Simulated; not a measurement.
# Ge5Cl: one candidate of a structure search, part 2 of 3

The task: take a trial cell of Ge5Cl to zero force and stress.

DFT PBE, scalar-relativistic, plane waves, PAW.

**3. Full relaxation**

input.yaml, as its differences from that of step 2:

```diff
@@ -15,3 +15,3 @@
 kpoints:
-  mp_grid: { grid: [6, 6, 4] }
+  mp_grid: { grid: [12, 12, 8] }
 hamiltonian:
@@ -20,3 +20,2 @@
   occupations: { method: gaussian, width: 0.1 }
-  lower_state_search: "off"
 output:
@@ -25 +24,10 @@
   eigenvalues: true
+  write_density: true
+  write_potential: true
+  elf: true
+  volumetric_format: npy
+relax:
+  adjacent_minimum: "off"
+  f_tol: 0.01
+  max_steps: 80
+  cell: { stress_tol: 0.05 }
```

Launch:

```
$ dft run input.yaml --threads 1 --pin off --max-ram 2048MiB --backend cpu --events-out ev --progress --plain --runs-dir out
```

The program printed:

```text
Warning: RAYON_NUM_THREADS=1 ignored (pool sized by the plan → 1); use --threads N
Engine: dft, aarch64-unknown-linux-gnu
Pseudopotentials: kind: paw
Pseudopotential: Ge, paw, valence charge 14, recommended cutoff 420 eV (normal), Ge.paw
Pseudopotential: Cl, paw, valence charge 7, recommended cutoff 420 eV (normal), Cl.paw
Functional definition: PBE
  parameter kappa = 0.804
  parameter beta = 0.06672455060314922
  exchange = pbe_x(kappa = kappa, mu = beta*pi^2/3)
  correlation = pbe_c(beta = beta)
Crystal: 6 atoms, lattice volume = 127.413 Å³
Basis set: ecut = 420 eV, 2439 PW (Γ), exchange–correlation on 80×80×64 points (8 copies of the dense FFT grid, shifted against one another)
Bands: 47, of which v1, the nominal top of the filled ones, is band 39 counted from 1 (38 counted from 0)
Symmetry: 24 space group operations
Space group: P6/mmm (ITA 191), of the structure as read, at distance tolerance 5.0e-5 Å
k-points: 95 of 1152
Non-local potential: Ge, projectors of the file, l = 0: 2, l = 1: 2, l = 2: 3, l = 3: 1
Non-local potential: Cl, projectors of the file, l = 0: 2, l = 1: 2, l = 2: 2
PAW form: soft (Blöchl's): semilocal exchange-correlation on the pseudo side does not see the compensation charge
PAW one-centre angular grid: Ge, 590 points (default); XC on 64 Gauss nodes
PAW one-centre angular grid: Cl, 110 points (default); XC on 64 Gauss nodes
Initial density: superposition of atomic densities (neutral atoms: chi_scale 0, normalization atom), corrected by the library's trained network
Initial wavefunctions: pseudopotential atomic-orbital guess
Functional: x = pbe(κ = 0.804, μ = 0.2195149727645171), c = pbe(β = 0.06672455060314922)
SCF iter   1: F=—  HF=-22552.962253 eV  |F-HF|=—  |Δ(HF+E_count)|=         —  Δρ=1.55e-3  dr2=4.51e-3  ethr=1.77e-3  ⟨swp⟩=5.8  Hψ=15975  notcnv=0  defer=4
preconditioner: auto → LDOS  [metal: Δε(μ)=0.020 eV  Ē_g=21.029 eV  σ=0.100 eV  W_gap=0.11  n_scr=26 (ndim 8)  ℏωp=28.9 eV  f_vac=0.019  D(μ)=2.43/eV (n_scr^D=8)  β→1.0]
SCF iter   2: F=—  HF=-22552.960664 eV  |F-HF|=—  |Δ(HF+E_count)|=   1.59e-3  Δρ=5.83e-4  dr2=2.48e-4  ethr=5.85e-6  ⟨swp⟩=2.0  Hψ=8870  notcnv=0  defer=10
SCF iter   3: F=—  HF=-22552.960562 eV  |F-HF|=—  |Δ(HF+E_count)|=   1.02e-4  Δρ=3.28e-4  dr2=8.76e-5  ethr=3.22e-7  ⟨swp⟩=2.0  Hψ=7894  notcnv=0  defer=10
SCF iter   4: F=—  HF=-22552.960449 eV  |F-HF|=—  |Δ(HF+E_count)|=   1.13e-4  Δρ=1.36e-4  dr2=1.60e-5  ethr=1.14e-7  ⟨swp⟩=2.0  Hψ=7871  notcnv=0  defer=10
SCF iter   5: F=—  HF=-22552.960495 eV  |F-HF|=—  |Δ(HF+E_count)|=   4.53e-5  Δρ=3.60e-5  dr2=9.34e-7  ethr=2.08e-8  ⟨swp⟩=2.0  Hψ=7873  notcnv=0  defer=10
SCF iter   6: F=-22552.960494 eV  HF=-22552.960494 eV  |F-HF|=3.78e-8  |Δ(HF+E_count)|=   1.23e-6  Δρ=4.64e-6  dr2=1.50e-8  ethr=1.30e-10  ⟨swp⟩=10.0  Hψ=31512  notcnv=0
SCF 1 converged in 6 iterations: F = -22552.960494 eV  dr2 = 1.50e-8
relax step   1: F+E_penalty+E_count = -22552.96049351 eV  Δ(F+E_penalty+E_count) = +0.000e0 eV  max|allowed force component| = 4.549e-17 eV/Å  Δτ_max = 0.0000 Å  P = +0.300 GPa  Ω = 127.413 Å³  (6 SCF iters, dr2 threshold 1.00e-7 eV, accepted)
Crystal: 6 atoms, lattice volume = 127.847 Å³
Basis set: ecut = 420 eV, 2511 PW (Γ), exchange–correlation on 80×80×64 points (8 copies of the dense FFT grid, shifted against one another)
Initial density: handed on by an earlier stage of this run
Initial wavefunctions: those handed on with the density
iter 1 solved again at ethr=9.87e-6 eV; its pass at ethr=3.10e-3 eV (dr2=7.60e-3 eV) is discarded
SCF iter   1: F=—  HF=-22552.999500 eV  |F-HF|=—  |Δ(HF+E_count)|=         —  Δρ=1.71e-3  dr2=7.61e-3  ethr=9.87e-6  ⟨swp⟩=1.3  Hψ=22664  notcnv=0
preconditioner: auto → LDOS  [metal: Δε(μ)=0.012 eV  Ē_g=21.011 eV  σ=0.100 eV  W_gap=0.07  n_scr=26 (ndim 8)  ℏωp=28.8 eV  f_vac=0.019  D(μ)=2.67/eV (n_scr^D=20)  β→1.0]
SCF iter   2: F=—  HF=-22552.997445 eV  |F-HF|=—  |Δ(HF+E_count)|=   2.06e-3  Δρ=4.31e-4  dr2=1.82e-4  ethr=9.87e-6  ⟨swp⟩=2.0  Hψ=5735  notcnv=0
SCF iter   3: F=—  HF=-22552.997575 eV  |F-HF|=—  |Δ(HF+E_count)|=   1.30e-4  Δρ=8.67e-5  dr2=9.41e-6  ethr=2.36e-7  ⟨swp⟩=2.3  Hψ=7132  notcnv=0
SCF iter   4: F=—  HF=-22552.997577 eV  |F-HF|=—  |Δ(HF+E_count)|=   2.12e-6  Δρ=4.56e-5  dr2=2.37e-6  ethr=7.79e-10  ⟨swp⟩=11.1  Hψ=39344  notcnv=0
SCF iter   5: F=-22552.997574 eV  HF=-22552.997574 eV  |F-HF|=4.90e-8  |Δ(HF+E_count)|=   2.37e-6  Δρ=6.13e-6  dr2=2.74e-8  ethr=7.79e-10  ⟨swp⟩=9.6  Hψ=36660  notcnv=0
SCF 2 converged in 5 iterations: F = -22552.997574 eV  dr2 = 2.74e-8
relax step   2: F+E_penalty+E_count = -22552.99757438 eV  Δ(F+E_penalty+E_count) = -3.708e-2 eV  max|allowed force component| = 4.472e-17 eV/Å  Δτ_max = 0.0000 Å  P = -0.224 GPa  Ω = 127.847 Å³  energy of the carried Pulay correction = -5.800e-5 eV  (5 SCF iters, dr2 threshold 6.00e-7 eV, accepted)
Crystal: 6 atoms, lattice volume = 124.420 Å³
Basis set: ecut = 420 eV, 2411 PW (Γ), exchange–correlation on 80×80×64 points (8 copies of the dense FFT grid, shifted against one another)
iter 1 solved again at ethr=4.17e-5 eV; its pass at ethr=3.10e-3 eV (dr2=3.21e-2 eV) is discarded
SCF iter   1: F=—  HF=-22553.013136 eV  |F-HF|=—  |Δ(HF+E_count)|=         —  Δρ=3.13e-3  dr2=3.22e-2  ethr=4.17e-5  ⟨swp⟩=1.9  Hψ=19893  notcnv=0
preconditioner: auto → LDOS  [metal: Δε(μ)=0.010 eV  Ē_g=21.095 eV  σ=0.100 eV  W_gap=0.05  n_scr=26 (ndim 8)  ℏωp=29.2 eV  f_vac=0.017  D(μ)=3.26/eV (n_scr^D=20)  β→1.0]
SCF iter   2: F=—  HF=-22553.005315 eV  |F-HF|=—  |Δ(HF+E_count)|=   7.82e-3  Δρ=7.94e-4  dr2=1.10e-3  ethr=4.17e-5  ⟨swp⟩=2.0  Hψ=5596  notcnv=0
SCF iter   3: F=—  HF=-22553.005294 eV  |F-HF|=—  |Δ(HF+E_count)|=   2.10e-5  Δρ=3.16e-4  dr2=1.04e-4  ethr=1.43e-6  ⟨swp⟩=2.0  Hψ=8133  notcnv=0
SCF iter   4: F=—  HF=-22553.005330 eV  |F-HF|=—  |Δ(HF+E_count)|=   3.56e-5  Δρ=1.51e-4  dr2=2.38e-5  ethr=1.35e-7  ⟨swp⟩=2.0  Hψ=8127  notcnv=0
SCF iter   5: F=—  HF=-22553.005305 eV  |F-HF|=—  |Δ(HF+E_count)|=   2.51e-5  Δρ=2.56e-5  dr2=9.69e-7  ethr=3.10e-8  ⟨swp⟩=2.0  Hψ=8078  notcnv=0
SCF iter   6: F=-22553.005305 eV  HF=-22553.005305 eV  |F-HF|=2.56e-9  |Δ(HF+E_count)|=   1.92e-8  Δρ=4.43e-6  dr2=1.96e-8  ethr=7.79e-10  ⟨swp⟩=9.6  Hψ=30891  notcnv=0
SCF 3 converged in 6 iterations: F = -22553.005305 eV  dr2 = 1.96e-8
  Residual-converged pass: ⟨swp⟩=1.0  Hψ=4845  notcnv=0  max |occ|·‖R‖ = 7.1e-9 eV (tolerance 1.0e-8 eV)  dr2=1.96e-8  dr2_onsite=1.33e-8  max |Δocc| = 1.2e-10
relax step   3: F+E_penalty+E_count = -22553.00530489 eV  Δ(F+E_penalty+E_count) = -7.731e-3 eV  max|allowed force component| = 2.776e-17 eV/Å  Δτ_max = 0.0000 Å  P = +1.042 GPa  Ω = 124.420 Å³  energy of the carried Pulay correction = +5.087e-4 eV  (6 SCF iters, dr2 threshold 6.00e-7 eV, accepted)
Crystal: 6 atoms, lattice volume = 127.092 Å³
Basis set: ecut = 420 eV, 2483 PW (Γ), exchange–correlation on 80×80×64 points (8 copies of the dense FFT grid, shifted against one another)
iter 1 solved again at ethr=9.97e-6 eV; its pass at ethr=3.10e-3 eV (dr2=7.67e-3 eV) is discarded
SCF iter   1: F=—  HF=-22553.014515 eV  |F-HF|=—  |Δ(HF+E_count)|=         —  Δρ=1.29e-3  dr2=7.68e-3  ethr=9.97e-6  ⟨swp⟩=1.9  Hψ=19080  notcnv=0
preconditioner: auto → LDOS  [metal: Δε(μ)=0.002 eV  Ē_g=21.013 eV  σ=0.100 eV  W_gap=0.01  n_scr=26 (ndim 8)  ℏωp=28.9 eV  f_vac=0.021  D(μ)=3.19/eV (n_scr^D=20)  β→1.0]
SCF iter   2: F=—  HF=-22553.012522 eV  |F-HF|=—  |Δ(HF+E_count)|=   1.99e-3  Δρ=3.93e-4  dr2=2.31e-4  ethr=9.97e-6  ⟨swp⟩=2.0  Hψ=5662  notcnv=0
SCF iter   3: F=—  HF=-22553.012575 eV  |F-HF|=—  |Δ(HF+E_count)|=   5.34e-5  Δρ=1.47e-4  dr2=2.87e-5  ethr=3.01e-7  ⟨swp⟩=2.0  Hψ=8128  notcnv=0
SCF iter   4: F=—  HF=-22553.012571 eV  |F-HF|=—  |Δ(HF+E_count)|=   4.16e-6  Δρ=5.92e-5  dr2=3.37e-6  ethr=3.73e-8  ⟨swp⟩=2.0  Hψ=8130  notcnv=0
SCF iter   5: F=-22553.012568 eV  HF=-22553.012568 eV  |F-HF|=3.53e-8  |Δ(HF+E_count)|=   3.39e-6  Δρ=1.12e-5  dr2=2.04e-7  ethr=7.79e-10  ⟨swp⟩=10.3  Hψ=37728  notcnv=0
SCF 4 converged in 5 iterations: F = -22553.012568 eV  dr2 = 2.04e-7
relax step   4: F+E_penalty+E_count = -22553.01256759 eV  Δ(F+E_penalty+E_count) = -7.263e-3 eV  max|allowed force component| = 7.093e-17 eV/Å  Δτ_max = 0.0000 Å  P = -0.136 GPa  Ω = 127.092 Å³  energy of the carried Pulay correction = +7.570e-5 eV  (5 SCF iters, dr2 threshold 6.00e-7 eV, accepted)
Crystal: 6 atoms, lattice volume = 126.780 Å³
Basis set: ecut = 420 eV, 2471 PW (Γ), exchange–correlation on 80×80×64 points (8 copies of the dense FFT grid, shifted against one another)
iter 1 solved again at ethr=1.28e-7 eV; its pass at ethr=3.10e-3 eV (dr2=9.82e-5 eV) is discarded
SCF iter   1: F=—  HF=-22553.012719 eV  |F-HF|=—  |Δ(HF+E_count)|=         —  Δρ=1.45e-4  dr2=9.69e-5  ethr=1.28e-7  ⟨swp⟩=2.1  Hψ=18487  notcnv=0
preconditioner: auto → LDOS  [metal: Δε(μ)=0.009 eV  Ē_g=21.024 eV  σ=0.100 eV  W_gap=0.05  n_scr=26 (ndim 8)  ℏωp=28.9 eV  f_vac=0.020  D(μ)=3.18/eV (n_scr^D=20)  β→1.0]
SCF iter   2: F=—  HF=-22553.012762 eV  |F-HF|=—  |Δ(HF+E_count)|=   4.32e-5  Δρ=4.08e-5  dr2=2.44e-6  ethr=1.26e-7  ⟨swp⟩=2.0  Hψ=5666  notcnv=0
SCF iter   3: F=—  HF=-22553.012759 eV  |F-HF|=—  |Δ(HF+E_count)|=   3.26e-6  Δρ=1.39e-5  dr2=2.86e-7  ethr=3.16e-9  ⟨swp⟩=2.8  Hψ=6912  notcnv=0
SCF iter   4: F=—  HF=-22553.012759 eV  |F-HF|=—  |Δ(HF+E_count)|=   2.65e-8  Δρ=5.15e-6  dr2=2.54e-8  ethr=6.42e-11  ⟨swp⟩=8.6  Hψ=28197  notcnv=0
SCF iter   5: F=-22553.012759 eV  HF=-22553.012759 eV  |F-HF|=5.60e-10  |Δ(HF+E_count)|=   2.43e-8  Δρ=1.21e-6  dr2=1.95e-9  ethr=3.30e-11  ⟨swp⟩=7.1  Hψ=24379  notcnv=0
SCF 5 converged in 5 iterations: F = -22553.012759 eV  dr2 = 1.95e-9
relax step   5: F+E_penalty+E_count = -22553.01275854 eV  Δ(F+E_penalty+E_count) = -1.909e-4 eV  max|allowed force component| = 8.018e-17 eV/Å  Δτ_max = 0.0000 Å  P = -0.006 GPa  Ω = 126.780 Å³  energy of the carried Pulay correction = +1.257e-4 eV  (5 SCF iters, dr2 threshold 4.94e-8 eV, accepted)
Basis set: ecut = 420 eV, 2471 PW (Γ), exchange–correlation on 80×80×72 points (8 copies of the dense FFT grid, shifted against one another)
Initial wavefunctions: pseudopotential atomic-orbital guess (no wavefunctions were taken with the density)
iter 1 solved again at ethr=1.62e-7 eV; its pass at ethr=3.10e-3 eV (dr2=1.25e-4 eV) is discarded
SCF iter   1: F=—  HF=-22553.000175 eV  |F-HF|=—  |Δ(HF+E_count)|=         —  Δρ=1.24e-3  dr2=4.39e-5  ethr=1.62e-7  ⟨swp⟩=2.2  Hψ=25109  notcnv=0
preconditioner: auto → LDOS  [metal: Δε(μ)=0.009 eV  Ē_g=21.025 eV  σ=0.100 eV  W_gap=0.05  n_scr=26 (ndim 8)  ℏωp=28.9 eV  f_vac=0.019  D(μ)=3.18/eV (n_scr^D=20)  β→1.0]
SCF iter   2: F=—  HF=-22553.012908 eV  |F-HF|=—  |Δ(HF+E_count)|=   1.27e-2  Δρ=3.56e-5  dr2=2.40e-6  ethr=5.69e-8  ⟨swp⟩=2.0  Hψ=5761  notcnv=0
SCF iter   3: F=—  HF=-22553.012908 eV  |F-HF|=—  |Δ(HF+E_count)|=   5.59e-7  Δρ=2.29e-5  dr2=3.30e-7  ethr=3.12e-9  ⟨swp⟩=2.0  Hψ=8133  notcnv=0
SCF iter   4: F=—  HF=-22553.012907 eV  |F-HF|=—  |Δ(HF+E_count)|=   3.82e-7  Δρ=5.18e-6  dr2=3.26e-8  ethr=4.28e-10  ⟨swp⟩=2.0  Hψ=8132  notcnv=0
SCF iter   5: F=—  HF=-22553.012907 eV  |F-HF|=—  |Δ(HF+E_count)|=   4.81e-9  Δρ=1.24e-6  dr2=2.28e-9  ethr=4.23e-11  ⟨swp⟩=2.0  Hψ=5732  notcnv=0
SCF iter   6: F=—  HF=-22553.012907 eV  |F-HF|=—  |Δ(HF+E_count)|=   2.15e-9  Δρ=4.99e-7  dr2=3.99e-10  ethr=2.96e-12  ⟨swp⟩=2.0  Hψ=5637  notcnv=0
SCF iter   7: F=-22553.012907 eV  HF=-22553.012907 eV  |F-HF|=3.64e-12  |Δ(HF+E_count)|=  2.33e-10  Δρ=1.01e-7  dr2=1.21e-11  ethr=1.00e-12  ⟨swp⟩=4.6  Hψ=19695  notcnv=0
SCF 6 converged in 7 iterations: F = -22553.012907 eV  dr2 = 1.21e-11
relax step   6: F+E_penalty+E_count = -22553.01290728 eV  Δ(F+E_penalty+E_count) = -1.487e-4 eV  max|allowed force component| = 7.247e-17 eV/Å  Δτ_max = 0.0000 Å  P = +0.004 GPa  Ω = 126.780 Å³  stress off target by 2.06e-2 GPa  SCF on the basis re-selected at this cell (its energy is not comparable with the rows above)  (7 SCF iters)
basis re-selected at this cell: Δ(F+E_penalty+E_count) = -1.487e-4 eV, ΔP = +0.010 GPa vs the last step (what re-selecting the basis moved, of the pressure what is left beyond the Pulay correction that the steps carried, after the strain that the cell walked since its last selection, with what the two solves' SCF thresholds leave and, on support functions, any second-order correction that the steps lacked; it is no measure of the basis error at this ecutwfc). The dense FFT grid was sized anew with the basis: this SCF ran on 40×40×36 points, the steps before it on 40×40×32, so part of this shift can come from that change (see relax.cell in the input reference). This SCF's stress stands 2.06e-2 GPa from its target on what of the cell is left free (relax.cell.stress_tol is 5.00e-2 GPa) and its largest allowed force component is 7.25e-17 eV/Å (relax.f_tol is 1.00e-2 eV/Å): within both
SCF converged after 7 iterations
Free energy (F): -22553.012907 eV
Harris-Foulkes:  -22553.012907 eV  (|F-HF|=3.64e-12)
Internal energy: -22552.996998 eV  (E = F + TS)
E sigma→0 (E₀):  -22553.004953 eV
Entropy (-TS):   -0.015909 eV (-2.651 meV/atom)
Fermi energy:    8.405189 eV
--- Per-component energies (eV) ---
  E_band       = -728.017929
  E_kinetic    = 709.132695
  E_local      = -12284.713665  (includes V_loc(G=0)·N_el)
  E_nonlocal   = 2104.200207
  E_hartree    = 5356.642149
  E_xc         = -482.928249
  E_vxc        = -441.666785  (∫ρ·V_xc dr)
  E_paw        = -10740.544298  (= ΣΔE_a)
  E_vpaw       = -1528.256330  (= ΣTr[D̂ρ^β])
  E_aug_tail   = 0.001489  (compensation charges beyond the density's cutoff)
  E_ewald      = -7214.787328
  E_smearing   = -0.015909  (= −TS)
  E_closure    = 0.000000  (closes the sum)
  Σ components = -22553.012907   (vs F -22553.012907, Δ=0.00e0)
--- Forces (eV/Å), atoms counted from 1 ---
  atom   1  Ge     0.00000000     0.00000000     0.00000000
  atom   2  Ge    -0.00000000    -0.00000000     0.00000000
  atom   3  Ge    -0.00000000     0.00000000     0.00000000
  atom   4  Ge     0.00000000     0.00000000     0.00000000
  atom   5  Ge    -0.00000000     0.00000000     0.00000000
  atom   6  Cl    -0.00000000     0.00000000     0.00000000
  max |Σ_I F_I| component: 1.85e-17 eV/Å
--- Stress (GPa, compression-positive) ---
       -0.004425      -0.000000      -0.000000
       -0.000000      -0.004425      -0.000000
       -0.000000      -0.000000       0.020598
  P = ⅓ Tr σ = 0.0039 GPa (0.039 kbar)
--- Band table (eV; the first three rows and the last of 95) ---
  k-point 0: bands = ["-16.3531", "-16.3531", "-16.3502", "-16.3404", "-16.3404", "-16.3364", "-16.3364", "-16.3316", "-16.3316", "-16.3164", "-16.2184", "-16.1899", "-16.1899", "-16.1665", "-16.1195", "-16.1082", "-16.1082", "-16.0741", "-16.0741", "-16.0720", "-16.0602", "-16.0602", "-16.0241", "-16.0241", "-15.9746", "-6.3190", "-3.4775", "0.7805", "1.9796", "2.0255", "2.0255", "3.4709", "4.3002", "4.3002", "6.2490", "6.4400", "7.5459", "7.5459", "8.6003", "8.7267", "8.7267", "9.7044", "9.7044", "12.9034", "12.9034", "12.9422", "14.6911"]
  k-point 1: bands = ["-16.3527", "-16.3527", "-16.3482", "-16.3382", "-16.3382", "-16.3381", "-16.3381", "-16.3318", "-16.3318", "-16.3225", "-16.2192", "-16.1902", "-16.1902", "-16.1601", "-16.1202", "-16.1094", "-16.1094", "-16.0726", "-16.0726", "-16.0720", "-16.0612", "-16.0612", "-16.0238", "-16.0238", "-15.9746", "-6.3041", "-3.4177", "0.8792", "1.1589", "2.0951", "2.0951", "4.3610", "4.3610", "4.4364", "5.5437", "6.4468", "7.4248", "7.4248", "7.7495", "7.7495", "9.4719", "10.8650", "10.8650", "12.6186", "12.6186", "13.1431", "15.2924"]
  k-point 2: bands = ["-16.3519", "-16.3519", "-16.3432", "-16.3425", "-16.3425", "-16.3357", "-16.3328", "-16.3328", "-16.3320", "-16.3320", "-16.2214", "-16.1909", "-16.1909", "-16.1465", "-16.1220", "-16.1127", "-16.1127", "-16.0720", "-16.0692", "-16.0692", "-16.0634", "-16.0634", "-16.0228", "-16.0228", "-15.9746", "-6.2678", "-3.2427", "0.0769", "1.1719", "2.2856", "2.2856", "4.4196", "4.5277", "4.5277", "5.5811", "6.6386", "6.6386", "6.8891", "7.1137", "7.1137", "11.0702", "12.2499", "12.2499", "12.5106", "12.5106", "13.6045", "15.2178"]
  k-point 94: bands = ["-16.3624", "-16.3533", "-16.3533", "-16.3507", "-16.3379", "-16.3379", "-16.3283", "-16.3283", "-16.3245", "-16.3198", "-16.1568", "-16.1482", "-16.1482", "-16.1135", "-16.1135", "-16.1045", "-16.0995", "-16.0995", "-16.0832", "-16.0832", "-16.0803", "-16.0758", "-16.0530", "-16.0530", "-16.0429", "-6.1181", "-1.3425", "-1.3425", "-0.3903", "-0.3903", "1.6638", "5.3661", "5.5379", "5.5379", "5.7034", "7.2103", "7.2103", "9.3394", "9.3394", "9.5527", "11.7722", "11.7722", "12.4477", "12.4477", "12.5437", "12.7952", "12.8459"]
--- Relaxed structure (5 steps of the walk, 5 accepted, 1 SCFs on fresh bases) ---
  F+E_penalty+E_count = -22553.01290728 eV   max|allowed force component| = 7.247e-17 eV/Å   (the final SCF, on the basis selected at the relaxed cell)
  cell:  # Å, volume = 126.7802 Å³
    - [5.497291613104048, 2.8120519761924444e-9, 0.0]
    - [-2.748645808987333, 4.760794187553216, 0.0]
    - [0.0, 0.0, 4.844212078168512]
  atoms:
    - { symbol: Ge, position: [0.3333333333333333, 0.6666666666666666, 0.0] }
    - { symbol: Ge, position: [0.6666666666666667, 0.3333333333333333, 0.0] }
    - { symbol: Ge, position: [0.5, 5.169878828456423e-26, 0.49999999999999994] }
    - { symbol: Ge, position: [0.5, 0.5, 0.49999999999999994] }
    - { symbol: Ge, position: [0.0, 0.5000000000000001, 0.49999999999999994] }
    - { symbol: Cl, position: [-4.579413639707047e-35, 2.7366078278464957e-36, 0.0] }
```

It took 3.7 min on 1 thread of Arm Neoverse V2, shared host; peak memory 0.67 GiB.

The steps of the relaxation:

| step | E - E(step 1) (eV/cell) | largest force component (eV/Å) | pressure (GPa) | volume (Å³) |
| --- | --- | --- | --- | --- |
| 1 | 0.0000 | 0.0000 | 0.30 | 127.41 |
| 2 | -0.0371 | 0.0000 | -0.22 | 127.85 |
| 3 | -0.0448 | 0.0000 | 1.04 | 124.42 |
| 4 | -0.0521 | 0.0000 | -0.14 | 127.09 |
| 5 | -0.0523 | 0.0000 | -0.01 | 126.78 |
| 6 | -0.0524 | 0.0000 | 0.00 | 126.78 |

Step 1 is the start. Step 6 repeats the geometry before it on a plane-wave basis chosen anew for that cell, so its energy need not be comparable with the rows above.

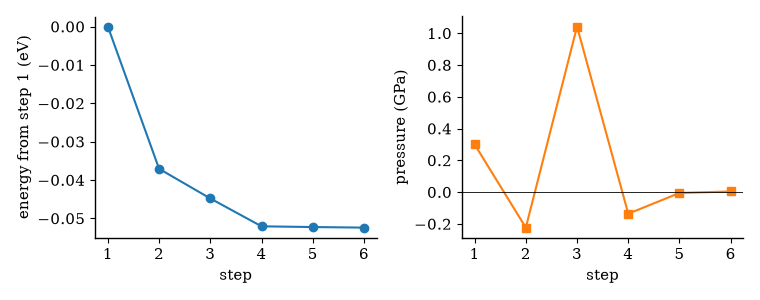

Energy and pressure along the relaxation.

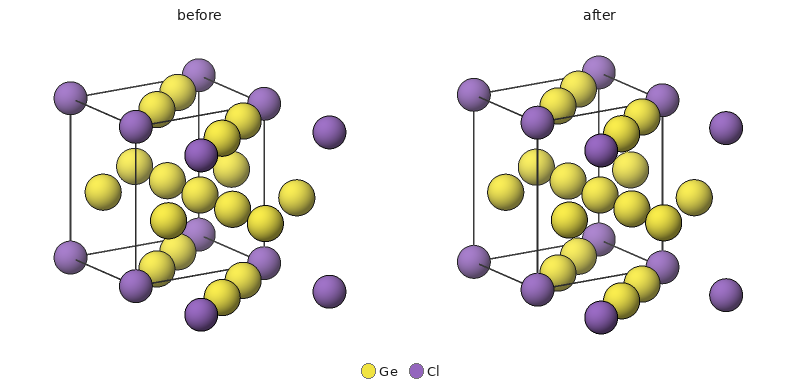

Before and after, at one scale.

|  | before | after | change |
| --- | --- | --- | --- |
| a (Å) | 5.643 | 5.497 | -2.6 % |
| b (Å) | 5.643 | 5.497 | -2.6 % |
| c (Å) | 4.620 | 4.844 | +4.9 % |
| volume (Å³/atom) | 21.24 | 21.13 | -0.5 % |
| shortest distance (Å) | 2.822 | 2.749 | -2.6 % |
| space group (0.01 Å) | P6/mmm | P6/mmm | same |

The run keeps the 24 symmetry operations of the start, so it could not have lowered the symmetry.

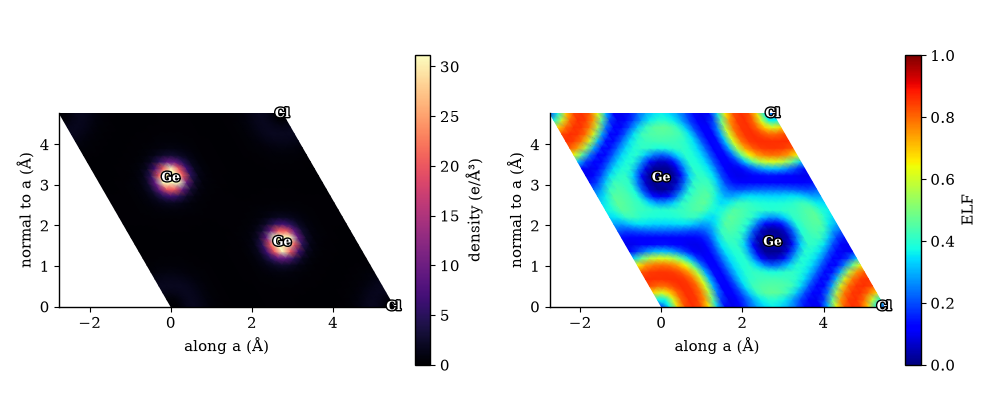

Density (left) and ELF (right) in a lattice plane of the grid's cell (edges 5.50 and 5.50 Å, at 0.000 of the third edge), which holds Ge and Cl. Only atoms in the plane are labelled; the density scale stops at 31.13 e/Å³. Both are smooth fields of the valence electrons: close to the nuclei they are not physical.

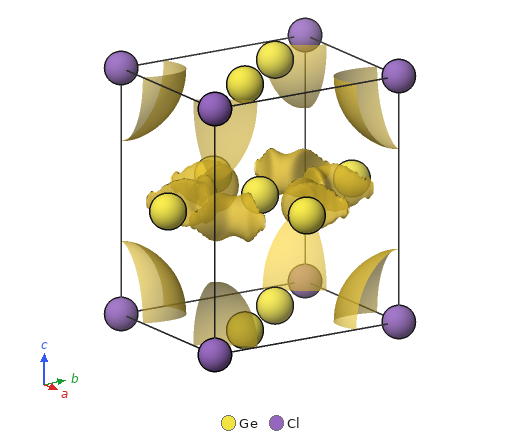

Surface of ELF = 0.50, drawn in one cell.

Outside the cores ELF peaks at 0.89 in the shell around Cl, 0.8 Å from Cl; 0.56 on the Ge–Ge line, 1.4 Å from Ge; 0.48 beside Ge, off the lines to its neighbours, 1.3 Å from Ge.

[end of part 2 of 3]
